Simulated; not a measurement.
# Calculations on Si2NH9

**1. Relaxation**

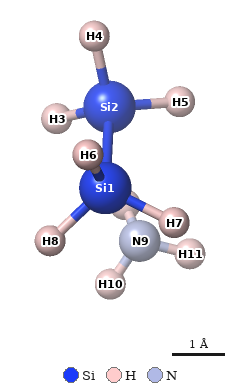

Si$_{2}$NH$_{9}$, before the relaxation. The picture is a ball-and-stick view, seen from a free direction.

The run was meant to prepare an end point of a later path (reaction) calculation, from a guessed geometry; whether the relaxed structure still is that end point isn't judged here.

Theory: RKS PBE-D4/def2-SVP.

Input file:
```yaml
crystal:
  periodic: [false, false, false]
  atoms:
    - { symbol: Si, position_ang: [0.370768, -0.088839, 0.059928] }
    - { symbol: Si, position_ang: [0.175852, -0.119771, 2.308924] }
    - { symbol: H, position_ang: [-0.667142, -1.26835, 2.802442] }
    - { symbol: H, position_ang: [1.524076, -0.289919, 2.971727] }
    - { symbol: H, position_ang: [-0.391395, 1.16414, 2.856324] }
    - { symbol: H, position_ang: [1.824639, -0.248865, -0.331832] }
    - { symbol: H, position_ang: [-0.089837, 1.224714, -0.507089] }
    - { symbol: H, position_ang: [-0.372691, -1.228188, -0.585443] }
    - { symbol: "N", position_ang: [-2.44283, 0.219725, 1.107897] }
    - { symbol: H, position_ang: [-3.053924, -0.403677, 0.565318] }
    - { symbol: H, position_ang: [-2.87912, 1.150815, 1.101379] }
    - { symbol: H, position_ang: [-2.483797, -0.111786, 2.094526] }
basis:
  gaussian: { orbitals: def2-SVP }
hamiltonian:
  xc: pbe
  dispersion: d4
relax:
  f_tol: 0.03
  max_steps: 50
```

Command:
```bash
dft run input.yaml --threads 2 --pin off --max-ram 3072MiB --backend cpu --events-out ev --progress --plain --runs-dir out
```

What does the optimiser find from here?

Answer. The energy falls by 0.116 eV in 5 geometry steps. The largest force component goes from 1.1 to 0.023 eV/Å. The largest move after the best rigid fit is that of H12, 0.46 Å. By element the largest moves are H 0.46 Å, Si 0.13 Å, N 0.07 Å. Some distances before and after: Si1–Si2 2.258 → 2.348 Å, N9–H12 1.042 → 1.029 Å.

The structure at the end:

```xyz
12

Si    0.3498   -0.0869    0.0558
Si    0.2622   -0.1351    2.4017
H    -0.5376   -1.3072    2.9058
H     1.6488   -0.2763    2.9910
H    -0.3144    1.1381    2.9627
H     1.7732   -0.2135   -0.4393
H    -0.1833    1.2117   -0.4910
H    -0.4201   -1.2287   -0.5540
N    -2.4730    0.1850    1.1635
H    -2.9206   -0.3846    0.4333
H    -2.7314    1.1613    0.9680
H    -2.9390   -0.0637    2.0465
```

The end point in the same view:

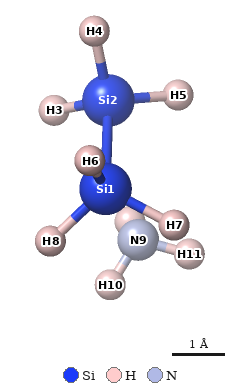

Limits of the set-up: the start holds two separate molecules, 2.3 Å apart at their closest, whose relative position is a soft coordinate.

**2. Relaxation**

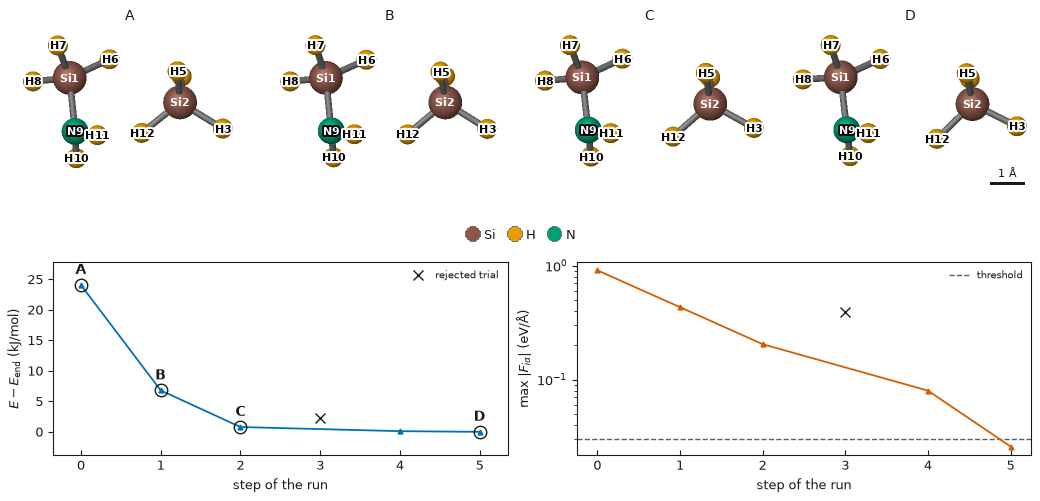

Frames of a relaxation of Si$_{2}$NH$_{9}$, marked on the history of the run. The picture is a ball-and-stick view, seen at a tilt.

The run was meant to prepare an end point of a later path (reaction) calculation, from a guessed geometry; whether the relaxed structure still is that end point isn't judged here.

These are results of RKS PBE-D4/def2-SVP, not measurements. (no spin polarisation; force threshold 0.03 eV/Å; at most 50 steps)

What happens along the run?

Answer. The largest move after the best rigid fit is that of an H atom, 0.50 Å. By element the largest moves are H 0.50 Å, Si 0.38 Å, N 0.26 Å. Some distances before and after: Si–Si 3.435 → 4.084 Å, N–Si 1.787 → 1.748 Å, H–Si 1.478 → 1.502 Å, H–Si 1.507 → 1.501 Å. Bond angles that change, for instance: H–Si–H 113.3° → 110.0°. After 4 accepted moves (5 points after the start) the energy has fallen by 24.1 kJ/mol. Largest force component: 0.91 eV/Å at the start, 0.026 eV/Å at the end. The line search rejected the trial step at point 3 of the run, counted from 0. From step 0 to 1: an H atom moves most (0.19 Å), energy −17.3 kJ/mol. From step 1 to 2: an H atom moves most (0.20 Å), energy −6.00 kJ/mol. From step 2 to 5: an H atom moves most (0.14 Å), energy −0.79 kJ/mol.

**3. Path**

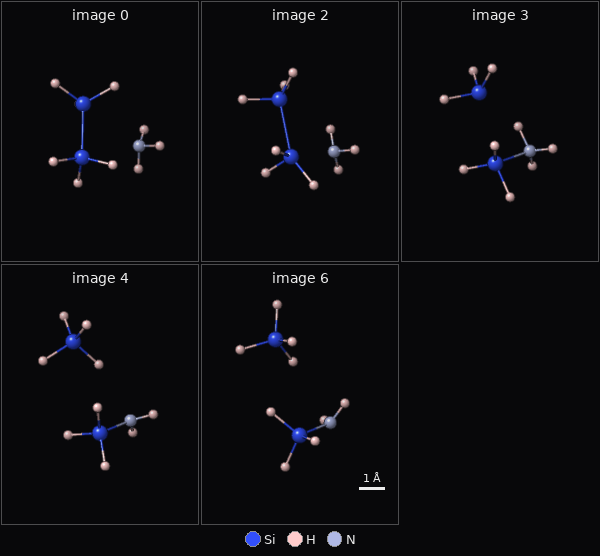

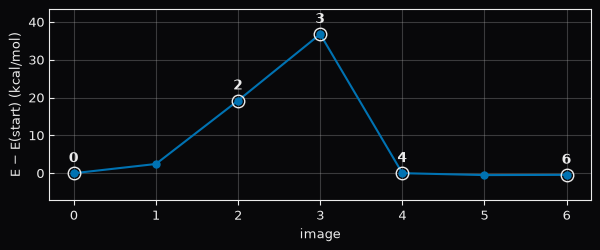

A search for the minimum-energy path of Si2NH9, made up at the start of Si2H6 and NH₃ by the nudged elastic band. Images are numbered from 0 (start) to 6 (end). The picture is a ball-and-stick view, seen at a tilt.

These are results of RKS PBE-D4/def2-SVP, not measurements. Run with 5 movable images; climbing image; force threshold 0.03 eV/Å; iteration limit 60; starting path through a guess of the saddle point.

> Read off the barrier and say what moves.

The energy climbs by 36.8 kcal/mol to image 3 and then falls by 37.2 kcal/mol, so the end point sits at −0.4 kcal/mol. Breaking: H–N (1.03 → 2.97 Å), Si–Si (2.35 → 4.08 Å). Forming: N–Si (3.04 → 1.75 Å), H–Si (3.22 → 1.50 Å). The band converged in 32 iterations, with a climbing image at the top.

Limits of the set-up: the start holds two separate molecules, 2.8 Å apart at their closest, whose relative position is a soft coordinate.

The run took 3.3 min on 2 threads of Arm Neoverse V2, with other jobs on the host, peak memory 0.13 GiB.
